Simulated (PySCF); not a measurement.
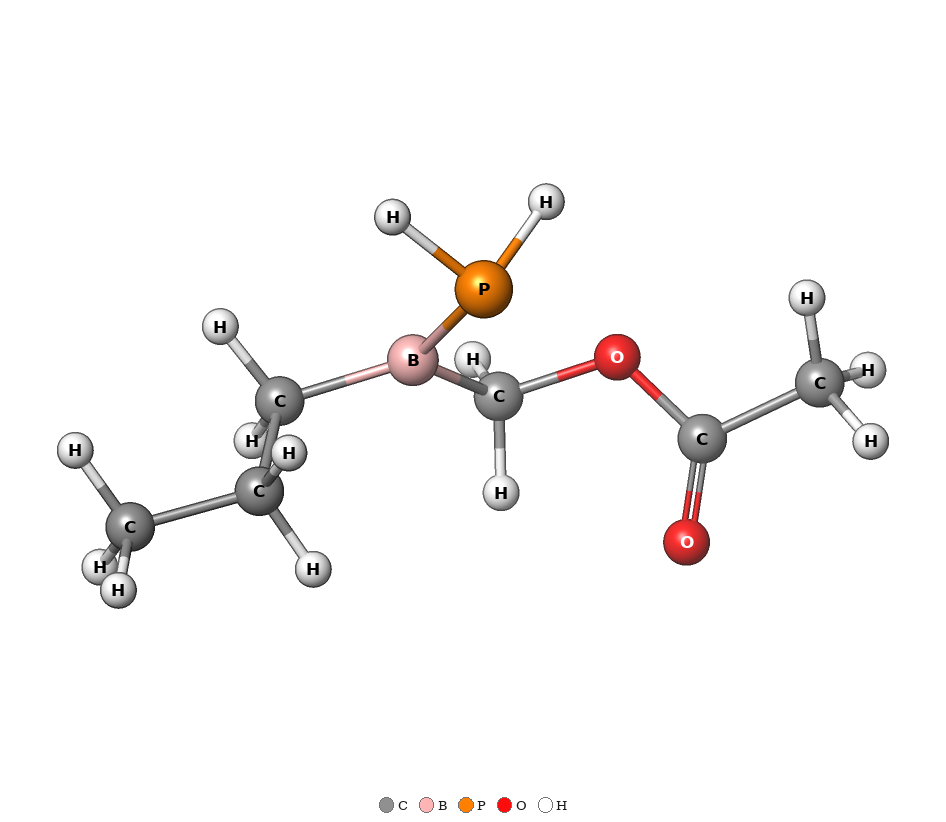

The computed structure is the end point of a GFN2-xTB optimisation. No frequency run is at hand to confirm it as a minimum. Method: PBE0/pcSseg-1, gas phase (PySCF 2.14.0).

Predict the main results.

The species is C₆H₁₄BO₂P (`CCCB(P)COC(C)=O`).
- dipole moment: 2.35 D
- HOMO energy (Kohn–Sham orbital): −7.30 eV
- LUMO energy (Kohn–Sham orbital): −1.16 eV
- HOMO–LUMO gap: 6.15 eV

The geometry is semi-empirical. Around B, P such bond lengths and angles can be off by a tenth of an ångström or more and by several degrees, and values that hang on the shape move with them.

The PBE0/pcSseg-1 NMR shielding run behind this (24 atoms in its input) took 1.7 min (wall time) on one thread of Arm Neoverse N1, with a peak memory of 1.1 GiB. The host was shared with other jobs.
